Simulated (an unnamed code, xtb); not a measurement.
# Ligand exchange: B(CH3)2(SH) + SiH3(SnH3) → B(CH3)2(SiH3) + SnH3(SH)

Species: B(CH3)2(SH), singlet; SiH3(SnH3), singlet; B(CH3)2(SiH3), singlet; SnH3(SH), singlet. The partners trade SH for SiH3: B–SH and Sn–SiH3 bonds give way to B–SiH3 and Sn–SH.

Shapes, held fixed at every level: PBE0-D4/def2-TZVP. Programs: unnamed code, xtb 6.7.1. The zero-point and thermal change to 298 K, harmonic and unscaled (PBE0-D4/def2-TZVP), is -3.7 kJ/mol.

| level | kind | ΔH(298 K) (kJ/mol) | less CCSD(T)/def2-TZVPP | core time (sum over the molecules) |
| --- | --- | --- | --- | --- |
| GFN0-xTB | semi-empirical | +151.3 | +69.4 | – |
| HF/def2-SVP | Hartree–Fock | +77.9 | -4.0 | – |
| SPW92/def2-TZVPP | LDA | +90.9 | +9.0 | 16 s |
| PBE-D4/def2-TZVPP | GGA | +82.0 | +0.1 | 27 s |
| B3LYP-D4/def2-TZVPP | global hybrid | +77.9 | -4.0 | 49 s |
| B2PLYP/def2-TZVPP | double hybrid | +80.4 | -1.5 | 58 s |
| MP2/def2-TZVPP | perturbation theory | +86.1 | +4.2 | – |
| CCSD(T)/def2-SVP | coupled cluster or CI | +92.3 | +10.4 | 33 s |
| CCSD(T)/def2-TZVPP | coupled cluster or CI | +81.9 | 0.0 | 16 min |

The highest level, CCSD(T)/def2-TZVPP, gives ΔH(298 K) = +81.9 kJ/mol; the levels span +77.9 to +151.3. GFN0-xTB strays far from the other rows. The column of differences is taken from that level and isn't an error. No measured value is set beside it here. For atoms past krypton def2 sets carry core potentials with scalar relativity. Outer-core shells of Sn are correlated in most correlated rows, in sets that cover them unevenly. Core time is wall time times threads, on shared x86 and Arm servers, and rough.

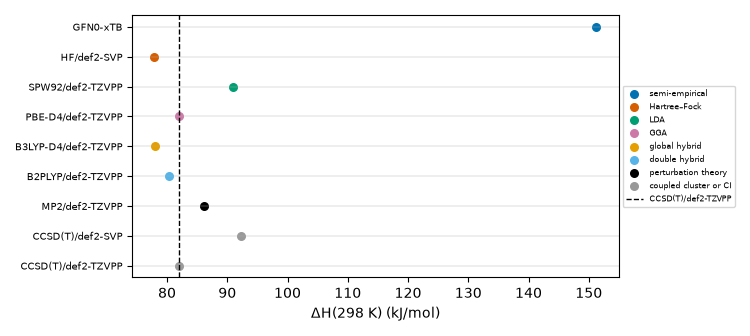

The values of the table, level by level.

Cost: 35 timed runs behind this, on 1 to 4 threads of various Arm Neoverse and Intel Xeon processors (where recorded). Among them: PBE0-D4/def2-TZVP vibrational analysis in the unnamed code (4 runs, 6 to 13 atoms), 25 s to 2.7 min each on 2 to 4 threads. Each time covers all that its run computed. Some hosts were shared with other jobs. The unnamed code was a development build.
